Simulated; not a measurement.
# Offsets and T(E) for CaO/NaH, part 2 of 5

Is the second crystal in CaO/NaH a barrier for electrons, for holes, or both? The lead is CaO rock salt(001) and the layer set into it NaH rock salt(001), on a common net of side 3.422 Å (+0.2 % and +0.0 % against typed lattice constants near PBE's). Layer spacings come from each crystal relaxed along the normal on that net, and the joins take the mean spacing. The first steps treat the bulk crystals alone. r2SCAN has lattice constants of its own, so the true strain differs.

r2SCAN DFT, plane waves, PAW files (the session's first sound run).

So far. Step 3 (The bulk crystal and its band edges, strain -0.0001 …): The searched edges give 4.37 eV, against 4.37 eV on the mesh.

### 4. Relaxing along the normal, strain 0.002, crystal CaO rock salt(001)

System of this step: CaO. It takes space group I4/mmm (No. 139, tetragonal). Conventional cell: a = 3.422 Å, b = 3.422 Å, c = 4.823 Å, α = 90.00°, β = 90.00°, γ = 90.00°. Nearest to O lie 6 Ca at 2.41 to 2.42 Å. Nearest to Ca lie 6 O at 2.41 to 2.42 Å. Farther neighbours and most contacts between anions are not listed.

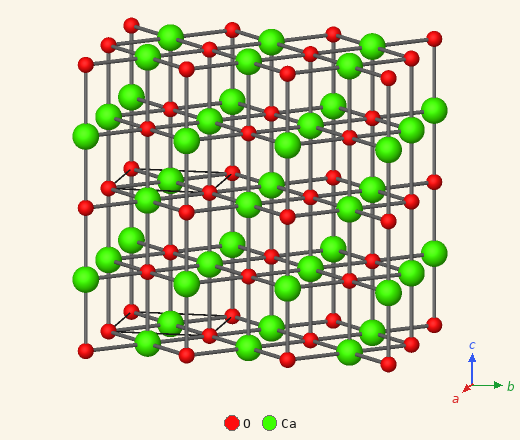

The cell of this step (oxygen red, calcium green). 2×3×2 cells are drawn. Some periodic images of atoms are drawn too.

The crystal is held to the common net and relaxed along the normal.

The input, input.yaml:

```yaml
crystal:
  lattice:
    - [3.422, 0.0, 0.0]
    - [0.0, 3.422, 0.0]
    - [0.0, 0.0, 4.8233928327]
  atoms:
    - { symbol: O, position: [0.0, 0.0, 0.0] }
    - { symbol: Ca, position: [0.5, 0.5, 0.0] }
    - { symbol: O, position: [0.5, 0.5, 0.5] }
    - { symbol: Ca, position: [0.0, 0.0, 0.5] }
kpoints:
  mp_grid: { grid: [8, 8, 6] }
scf:
  occupations: { method: fixed }
  max_iter: 120
hamiltonian:
  xc: r2scan
output: {}
relax:
  f_tol: 0.01
  max_steps: 40
  cell: { fix: [a, b, angles] }
```

The run is started by

```bash
$ dft run input.yaml --threads 4 --pin off --max-ram 10240MiB --backend cpu --events-out ev --progress --plain --runs-dir out
```

Numbers of over 12 decimals in the logs are rounded to 6 here.

The program printed:

```text
[...]
Crystal: 4 atoms, lattice volume = 56.482 Å³
Basis set: ecut = 500 eV, 1449 PW (Γ), exchange–correlation on 100×100×144 points (64 copies of the dense FFT grid, shifted against one another)
Bands: 20, of which v1, the nominal top of the filled ones, is band 16 counted from 1 (15 counted from 0)
Symmetry: 32 space group operations
[...]
k-points: 60 of 384
[...]
SCF iter   1: F=—  HF=-4788.034573 eV  |F-HF|=—  |Δ(HF+E_count)|=         —  Δρ=1.07e-2  dr2=8.00e-2  dr2_τ=1.16e-1  ethr=1.77e-3  ⟨swp⟩=4.0  Hψ=5177  notcnv=0  defer=88
[...]
SCF iter   6: F=-4788.176605 eV  HF=-4788.176605 eV  |F-HF|=5.15e-9  |Δ(HF+E_count)|=   9.52e-7  Δρ=6.58e-6  dr2=1.12e-8  dr2_τ=2.99e-9  ethr=3.13e-10  ⟨swp⟩=4.0  Hψ=4324  notcnv=0
SCF 1 converged in 6 iterations: F = -4788.176605 eV  dr2 = 1.12e-8
[...]
relax step   1: F+E_penalty+E_count = -4788.17660482 eV  Δ(F+E_penalty+E_count) = +0.000e0 eV  max|allowed force component| = 8.189e-29 eV/Å  Δτ_max = 0.0000 Å  P = -2.709 GPa  Ω = 56.482 Å³  fix = [a, b, alpha, beta, gamma]  reactions: a -2.875, b -2.875 GPa  (6 SCF iters, dr2 threshold 1.00e-7 eV, accepted)
Crystal: 4 atoms, lattice volume = 55.967 Å³
[...]
SCF iter   1: F=—  HF=-4788.177799 eV  |F-HF|=—  |Δ(HF+E_count)|=         —  Δρ=9.79e-4  dr2=4.17e-4  dr2_τ=3.66e-3  ethr=1.30e-6  ⟨swp⟩=1.6  Hψ=5935  notcnv=0  defer=47
automatic band count: iteration 1 solves 19 bands in place of 20: the levels show a gap, and the empty bands left out lie too high to hold charge; the band table lists the bands solved (type scf.n_extra_bands for more)
[...]
SCF iter   2: F=—  HF=-4788.181229 eV  |F-HF|=—  |Δ(HF+E_count)|=   3.43e-3  Δρ=4.83e-4  dr2=8.85e-5  dr2_τ=5.66e-6  ethr=1.30e-6  ⟨swp⟩=2.0  Hψ=2224  notcnv=0  defer=58
[...]
SCF iter   5: F=-4788.181217 eV  HF=-4788.181217 eV  |F-HF|=5.48e-8  |Δ(HF+E_count)|=   1.98e-7  Δρ=1.76e-5  dr2=6.10e-8  dr2_τ=2.82e-8  ethr=1.25e-9  ⟨swp⟩=4.0  Hψ=4083  notcnv=0
SCF 2 converged in 5 iterations: F = -4788.181217 eV  dr2 = 6.10e-8
relax step   2: F+E_penalty+E_count = -4788.18121710 eV  Δ(F+E_penalty+E_count) = -4.612e-3 eV  max|allowed force component| = 1.760e-29 eV/Å  Δτ_max = 0.0000 Å  P = -1.692 GPa  Ω = 55.967 Å³  energy of the carried Pulay correction = +1.627e-4 eV  fix = [a, b, alpha, beta, gamma]  reactions: a -2.363, b -2.363 GPa  (5 SCF iters, dr2 threshold 4.00e-7 eV, accepted)
Crystal: 4 atoms, lattice volume = 55.878 Å³
[...]
SCF iter   4: F=-4788.181336 eV  HF=-4788.181336 eV  |F-HF|=4.74e-9  |Δ(HF+E_count)|=   6.30e-7  Δρ=1.02e-5  dr2=2.36e-8  dr2_τ=6.08e-9  ethr=9.53e-10  ⟨swp⟩=2.8  Hψ=4271  notcnv=0
SCF 3 converged in 4 iterations: F = -4788.181336 eV  dr2 = 2.36e-8
relax step   3: F+E_penalty+E_count = -4788.18133572 eV  Δ(F+E_penalty+E_count) = -1.186e-4 eV  max|allowed force component| = 4.043e-30 eV/Å  Δτ_max = 0.0000 Å  P = -1.507 GPa  Ω = 55.878 Å³  energy of the carried Pulay correction = +1.909e-4 eV  fix = [a, b, alpha, beta, gamma]  reactions: a -2.272, b -2.272 GPa  (4 SCF iters, dr2 threshold 3.05e-7 eV, accepted)
[...]
SCF iter   5: F=-4788.181135 eV  HF=-4788.181135 eV  |F-HF|=5.46e-12  |Δ(HF+E_count)|=  9.09e-12  Δρ=2.96e-7  dr2=1.31e-11  dr2_τ=1.17e-11  ethr=1.00e-12  ⟨swp⟩=4.0  Hψ=4206  notcnv=0
SCF 4 converged in 5 iterations: F = -4788.181135 eV  dr2 = 1.31e-11
relax step   4: F+E_penalty+E_count = -4788.18113549 eV  Δ(F+E_penalty+E_count) = +2.002e-4 eV  max|allowed force component| = 8.579e-30 eV/Å  Δτ_max = 0.0000 Å  P = -1.504 GPa  Ω = 55.878 Å³  fix = [a, b, alpha, beta, gamma]  reactions: a -2.270, b -2.270 GPa  stress off target by 2.94e-2 GPa on what of the cell is left free  SCF on the basis re-selected at this cell (its energy is not comparable with the rows above)  (5 SCF iters)
[...]
SCF converged after 5 iterations
Free energy (F): -4788.181135 eV
[...]
Internal energy: -4788.181135 eV  (E = F + TS)
E sigma→0 (E₀):  -4788.181135 eV
Fermi energy:    7.302961 eV
[...]
--- Stress (GPa, compression-positive) ---
       -2.270138      -0.000000       0.000000
       -0.000000      -2.270138       0.000000
        0.000000       0.000000       0.029365
  P = ⅓ Tr σ = -1.5036 GPa (-15.036 kbar)
--- Relaxed structure (3 steps of the walk, 3 accepted, 1 SCFs on fresh bases) ---
[...]
cell:  # Å, volume = 55.8778 Å³
    - [3.422, 0, 0.0]
    - [0, 3.422, 0.0]
    - [0.0, 0.0, 4.771769]
  atoms:
    - { symbol: O, position: [0, 0, 0.0] }
    - { symbol: Ca, position: [0.5, 0.5, 0.0] }
    - { symbol: O, position: [0.5, 0.5, 0.500000] }
    - { symbol: Ca, position: [0, 0, 0.500000] }
```

Wall time 7.9 s (4 threads of Arm Neoverse V1, shared host); peak memory 0.48 GiB.

Step by step:

```tsv
step	energy less that of the first step (eV)	largest force component (eV/Å)	pressure (GPa)	volume (Å³)
1	0.0000	0.0000	-2.71	56.48
2	-0.0046	0.0000	-1.69	55.97
3	-0.0047	0.0000	-1.51	55.88
4*	-0.0045	0.0000	-1.50	55.88
```

Relaxation steps marked * repeat the geometry before them on a plane-wave basis chosen anew for their cell, so energy and pressure can jump there.

Forces are held to the 32 operations that the run works with; a distortion that breaks them can't arise in this run.

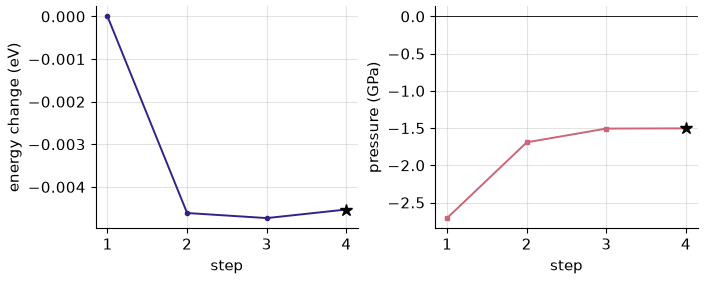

Energy and pressure along the relaxation. Stars mark steps on a basis chosen anew.

```tsv
conventional cell, symmetrised	before	after	change
a (Å)	3.422	3.422	+0.0 %
b (Å)	3.422	3.422	+0.0 %
c (Å)	4.823	4.772	-1.1 %
volume (Å³/atom)	14.12	13.97	-1.1 %
```

The relaxed structure:

```xyz
4
Lattice="3.4220 0.0000 0.0000 0.0000 3.4220 0.0000 0.0000 0.0000 4.7718" Properties=species:S:1:pos:R:3 pbc="T T T"
O     0.0000    0.0000    0.0000
Ca    1.7110    1.7110    0.0000
O     1.7110    1.7110    2.3859
Ca    0.0000    0.0000    2.3859
```

This step gave:

```yaml
free_energy: -4788.1811 eV
fermi_energy: 7.303 eV
pressure: -1.504 GPa
```

### 5. Band edges, strain 0.002, crystal CaO rock salt(001)

The band edges of the next crystal.

input.yaml, as its differences from that of step 4:

```diff
@@ -4,3 +4,3 @@
     - [0.0, 3.422, 0.0]
-    - [0.0, 0.0, 4.8233928327]
+    - [0.0, 0.0, 4.7717688425]
   atoms:
@@ -12,2 +12,3 @@
   mp_grid: { grid: [8, 8, 6] }
+  band_path: { path: [VBM, CBM], npoints: 24 }
 scf:
@@ -17,6 +18,7 @@
   xc: r2scan
-output: {}
-relax:
-  f_tol: 0.01
-  max_steps: 40
-  cell: { fix: [a, b, angles] }
+output:
+  eigenvalues: true
+checkpoint:
+  write: CaO.run
+  compress: false
+  write_wavefunctions: false
```

The program printed:

```text
[...]
Crystal: 4 atoms, lattice volume = 55.878 Å³
Basis set: ecut = 500 eV, 1449 PW (Γ), exchange–correlation on 100×100×144 points (64 copies of the dense FFT grid, shifted against one another)
Bands: 20, of which v1, the nominal top of the filled ones, is band 16 counted from 1 (15 counted from 0)
Symmetry: 32 space group operations
[...]
k-points: 60 of 384
[...]
SCF iter   1: F=—  HF=-4788.036042 eV  |F-HF|=—  |Δ(HF+E_count)|=         —  Δρ=1.07e-2  dr2=7.89e-2  dr2_τ=1.19e-1  ethr=1.77e-3  ⟨swp⟩=4.0  Hψ=5148  notcnv=0  defer=84
[...]
SCF iter   6: F=-4788.181135 eV  HF=-4788.181135 eV  |F-HF|=4.67e-9  |Δ(HF+E_count)|=   9.26e-7  Δρ=6.37e-6  dr2=9.99e-9  dr2_τ=2.72e-9  ethr=3.13e-10  ⟨swp⟩=5.5  Hψ=5070  notcnv=0
SCF 1 converged in 6 iterations: F = -4788.181135 eV  dr2 = 9.99e-9
[...]
SCF converged after 6 iterations
Free energy (F): -4788.181135 eV
[...]
Internal energy: -4788.181135 eV  (E = F + TS)
E sigma→0 (E₀):  -4788.181135 eV
Fermi energy:    7.303027 eV
[...]
--- Band table (eV; the first three rows and the last of 60) ---
  k-point 0: bands = [... 12 lower, 6.8786, 7.2700, 7.2700, 7.3030, 11.4507, 12.6534, 14.0866, 14.0866]
  k-point 1: bands = [... 12 lower, 6.8787, 6.8787, 7.2089, 7.2089, 11.5835, 13.0154, 13.9112, 14.3633]
  k-point 2: bands = [... 12 lower, 6.8947, 6.8947, 7.0758, 7.0758, 11.9697, 13.2770, 13.7260, 15.0870]
  k-point 59: bands = [... 12 lower, 6.2063, 6.2063, 6.2063, 6.2063, 14.2599, 14.2599, 14.2599, 14.2599]
```

The job ended after 4.9 s (4 threads; peak memory 0.43 GiB; 18 s of CPU time).

This step gave:

```
gap on the k-mesh   : 4.148 eV
gap on path         : 4.148 eV, by band count; negative where bands overlap
edge places on path : 0, 0 1/A along the path
```

Levels at VBM (eV): -1.27, -0.42, -0.42, -0.03, -0.03, 0.00, 4.15, 5.35, 6.78, 6.78.

The searched edges give 4.15 eV, as on the mesh.

### 6. T(E) of the stack, stack CaO 8 / NaH 2, barrier thickness 4.77 Å

This step: r2SCAN DFT, plane waves, PAW files; ballistic transmission by layer matching, the first crystal as both leads.

System of this step: CaO (8) / NaH (2). The cell holds 20 atoms: 8 O, 8 Ca, 2 H and 2 Na. Cell: a = 3.422 Å, b = 3.422 Å, c = 23.859 Å, α = 90.0°, β = 90.0°, γ = 90.0°. Regions: 0: CaO, 16 atoms (8 O and 8 Ca); 1: NaH, 4 atoms (2 H and 2 Na). The structure's axis is c.

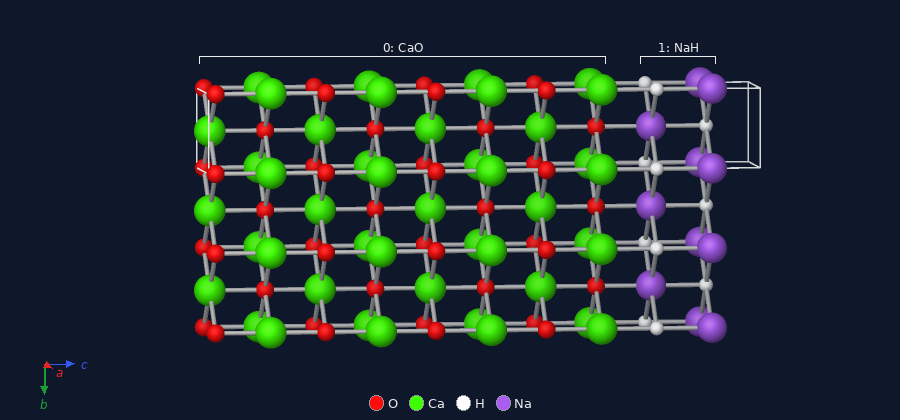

The cell of this step (oxygen red, calcium green, hydrogen white, sodium purple). 1×3×1 cells are drawn. Some periodic images of atoms are drawn too.

The layer is set into the first crystal, whose middle serves as both leads. T(E) is solved over a window about the lead's gap, at the wavevectors (0, 0).

The input, input.yaml:

```yaml
crystal:
  lattice:
    - [3.422, 0.0, 0.0]
    - [0.0, 3.422, 0.0]
    - [0.0, 0.0, 23.8592133158]
  atoms:
    - { symbol: O, position: [0.0, 0.0, 0.0] }
    - { symbol: Ca, position: [0.5, 0.5, 0.0] }
    - { symbol: O, position: [0.5, 0.5, 0.099998453] }
    - { symbol: Ca, position: [0.0, 0.0, 0.099998453] }
    - { symbol: O, position: [0.0, 0.0, 0.199996906] }
    - { symbol: Ca, position: [0.5, 0.5, 0.199996906] }
    - { symbol: O, position: [0.5, 0.5, 0.299995359] }
    - { symbol: Ca, position: [0.0, 0.0, 0.299995359] }
    - { symbol: O, position: [0.0, 0.0, 0.399993812] }
    - { symbol: Ca, position: [0.5, 0.5, 0.399993812] }
    - { symbol: O, position: [0.5, 0.5, 0.499992265] }
    - { symbol: Ca, position: [0.0, 0.0, 0.499992265] }
    - { symbol: O, position: [0.0, 0.0, 0.599990718] }
    - { symbol: Ca, position: [0.5, 0.5, 0.599990718] }
    - { symbol: O, position: [0.5, 0.5, 0.699989171] }
    - { symbol: Ca, position: [0.0, 0.0, 0.699989171] }
    - { symbol: H, position: [0.0, 0.0, 0.7999914915] }
    - { symbol: Na, position: [0.5, 0.5, 0.7999914915] }
    - { symbol: H, position: [0.5, 0.5, 0.8999976795] }
    - { symbol: Na, position: [0.0, 0.0, 0.8999976795] }
kpoints:
  mp_grid: { grid: [8, 8, 1] }
scf:
  occupations: { method: fixed }
  max_iter: 120
hamiltonian:
  xc: r2scan
output:
  eigenvalues: true
  transmission:
    leads: [[6, 8]]
    kpoints: [[0.0, 0.0]]
    e_range: [-1.5, 6.1]
    de: 0.1
  write_potential: true
  write_density: true
  volumetric_format: npy
```

The program printed:

```text
[...]
Crystal: 20 atoms, lattice volume = 279.393 Å³
Basis set: ecut = 500 eV, 7087 PW (Γ), exchange–correlation on 100×100×720 points (64 copies of the dense FFT grid, shifted against one another)
Bands: 94, of which v1, the nominal top of the filled ones, is band 74 counted from 1 (73 counted from 0)
Symmetry: 16 space group operations
[...]
k-points: 15 of 64
[...]
SCF iter   1: F=—  HF=-22162.158742 eV  |F-HF|=—  |Δ(HF+E_count)|=         —  Δρ=1.01e-2  dr2=3.94e-1  dr2_τ=4.69e-1  ethr=1.77e-3  ⟨swp⟩=5.0  Hψ=5123  notcnv=0  defer=263
[...]
SCF iter   8: F=-22162.711000 eV  HF=-22162.711000 eV  |F-HF|=4.63e-9  |Δ(HF+E_count)|=   3.58e-7  Δρ=3.82e-6  dr2=3.48e-8  dr2_τ=3.18e-9  ethr=6.76e-11  ⟨swp⟩=17.6  Hψ=8230  notcnv=0
SCF 1 converged in 8 iterations: F = -22162.711000 eV  dr2 = 3.48e-8
[...]
transmission: 4 of 38 steps passed
transmission: 12 of 38 steps passed
[...]
transmission: 38 of 38 steps passed
SCF converged after 8 iterations
Free energy (F): -22162.711000 eV
[...]
Internal energy: -22162.711000 eV  (E = F + TS)
E sigma→0 (E₀):  -22162.711000 eV
Fermi energy:    5.971536 eV
[...]
--- Band table (eV; the first three rows and the last of 15) ---
  k-point 0: bands = [... 70 lower, 5.9475, 5.9639, 5.9639, 5.9715, 10.1836, 10.3650, 10.6476, 11.0205, ... 16 higher]
  k-point 1: bands = [... 70 lower, 5.7015, 5.7921, 5.8038, 5.9135, 10.6072, 10.7761, 11.0372, 11.3825, ... 16 higher]
  k-point 2: bands = [... 70 lower, 5.4484, 5.4528, 5.4865, 5.7364, 11.6549, 11.7902, 11.8967, 12.0064, ... 16 higher]
  k-point 14: bands = [... 70 lower, 5.5752, 5.5752, 5.6337, 5.6337, 10.2533, 10.2533, 10.6377, 10.6377, ... 16 higher]
--- Transmission ---
  basis      : 121 plane waves across, 38 finite elements along
  points     : 1, as listed
  energies   : 77 from -1.500000 to 6.100000 eV about the Fermi level, 0.100000 eV apart; the leads are filled to 2.106039 eV, and channels, transmission and decay are at 2.100000 eV
  crystal 0  : O1Ca1, at the sites [6, 8], period 2.3859 Å, over 19.09 Å; its Hamiltonian steps by up to 1.5 meV
    offset         : up to 0.0000 Å between an atom of the period and one for which it stands
    channels       : 0.000000e0 a spin
    conductance    : none, the energies end too early or step too widely for 300 K: set another output.transmission.e_range or a lower de, or, where they end at an eighth of basis.ecutwfc, a higher one
    slowest decay  : 0.3249 /Å at (0.0000, 0.0000)
  junction   : crystal 0 to crystal 0, 8.59 to 30.07 Å
    transmission   : 0.000000e0 a spin
[...]
```

Elapsed: 22 s, on 4 threads; peak memory 1.5 GiB; 86 s of CPU time.

This step gave:

- free energy: -22162.7110 eV
- Fermi energy: 5.972 eV
- gap on the k-mesh: 4.212 eV
- potential step in the lower lead: 1.5 meV
- slowest decay in the lead, at its filling level: 0.3249 Å⁻¹

One spin. Transmission, mean over the listed wavevectors against energy, zero at the highest filled level on the SCF mesh:

```tsv
energy (eV)	transmission, mean over the listed wavevectors
-1.500	0.0823
-1.000	0.207
-0.500	0.566
0.000	0.965
0.500	0
1.000	0
1.500	0
2.000	0
2.500	0
3.000	0
3.500	0
4.000	0
4.500	1.5e-5
5.000	4.5e-5
5.500	0.839
6.000	0.989
```

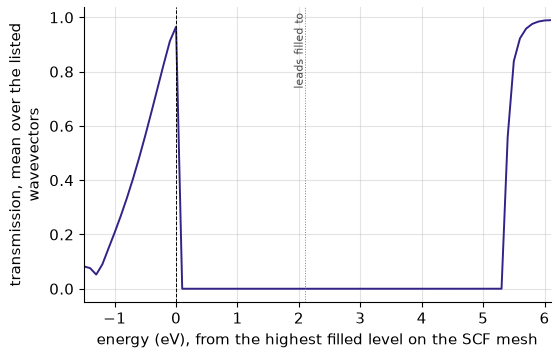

Transmission, mean over the listed wavevectors against energy.

Lower lead, k parallel (0, 0); values up to 1.5 1/Å, a degenerate pair printed once or twice; energies at which all values exceed this have no row. The Im kz of the slowest decaying states by energy, zero at the highest filled level on the SCF mesh:

```tsv
energy (eV)	decay 1 (Å⁻¹)	decay 2 (Å⁻¹)	decay 3 (Å⁻¹)	decay 4 (Å⁻¹)
-1.500	0.886	1.32	-	-
-1.000	0.252	0.748	1.27	-
-0.500	0.381	0.425	1.21	1.49
0.000	0.149	0.450	0.776	1.15
0.500	0.202	0.484	0.496	0.895
1.000	0.265	0.529	0.576	0.957
1.500	0.301	0.553	0.617	0.932
2.000	0.322	0.571	0.633	0.845
2.500	0.332	0.584	0.634	0.745
3.000	0.332	0.592	0.625	0.627
3.500	0.323	0.476	0.597	0.606
4.000	0.231	0.301	0.578	0.599
4.500	0.262	0.540	0.598	0.843
5.000	0.186	0.492	0.593	0.754
5.500	0.430	0.586	0.661	1.02
6.000	0.346	0.569	0.575	1.01
```

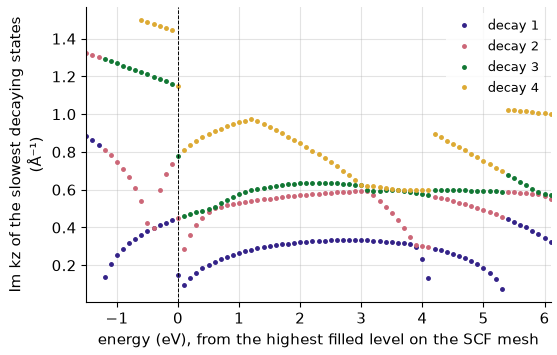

Im kz of the slowest decaying states against energy.

Lower lead, k parallel (0, 0). Re kz of states that move upwards against energy, zero at the highest filled level on the SCF mesh:

```tsv
energy (eV)	channel 1 (Å⁻¹)	channel 2 (Å⁻¹)	channel 3 (Å⁻¹)
-1.500	-0.549	1.04	-
-1.000	-0.379	-	-
-0.500	-0.240	-	-
0.000	-0.00954	-	-
0.500	-	-	-
1.000	-	-	-
1.500	-	-	-
2.000	-	-	-
2.500	-	-	-
3.000	-	-	-
3.500	-	-	-
4.000	-	-	-
4.500	-0.958	-	-
5.000	-0.748	-	-
5.500	-0.584	0.134	-
6.000	-0.431	0.313	-
```

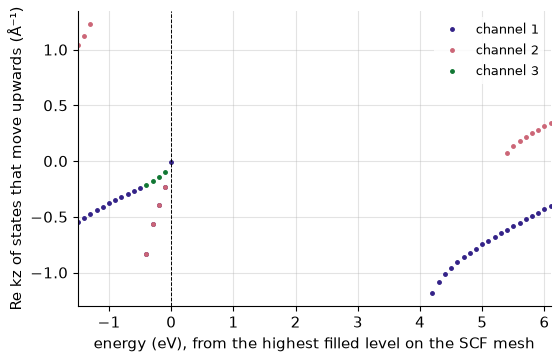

Re kz of states that move upwards, plotted against energy.

At the listed wavevectors the lead's channels close after +0.00 eV and open again at +4.20 eV (grid energies). At +4.40 eV, 0.2 eV over the upper of these grid energies, the mean transmission is 9.7e-6, and at -0.20 eV it is 0.83. In the worse lead the potential repeats within 1.5 meV, which the program lets pass.

(Part 2 of 5 ends here.)

[Logs are printed without paths, hosts, clocks, repeated set-up lines and the standing remarks that a program may print on its own settings, such as how far it seeks lower states.]

[Hosts, paths, dates, database ids (printed as entryN), source tags and the programs' standing remarks are cut or masked in the printed files.]
